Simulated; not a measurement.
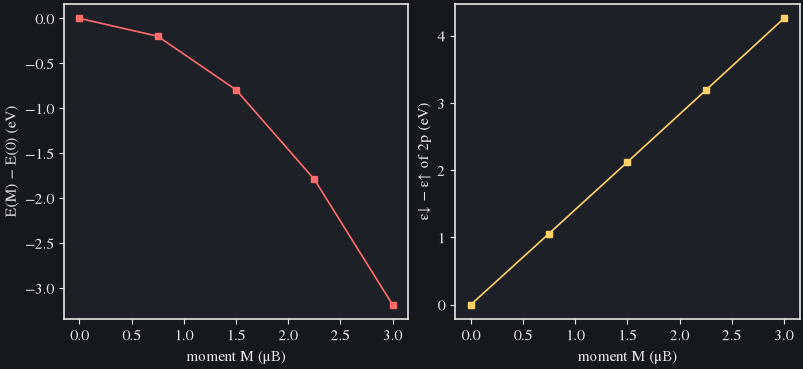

For N in [He] 2s2 2p3, the spin moment of the 2p shell is fixed at a series of values. All numbers are computed, not measured: non-relativistic Kohn-Sham, PBEsol, spin-polarised, spherical densities, point nucleus (the in-house radial solver). The plot shows the energy and the exchange splitting.

Describe both curves.

The energy falls with the moment, to −3.19 eV at M = 3 μB, the largest moment run, in line with Hund's first rule (at fractional spins the functional's fractional-spin error adds to the fall). A fit E = −I M²/4 gives an exchange integral I of about 1.4 eV, and the exchange splitting grows nearly in proportion to M, to 4.26 eV (1.4 eV per μB).

Timing: 5 timed runs behind this took 0.06 to 0.07 s of wall time each (median 0.07 s), on one thread (processor not recorded).
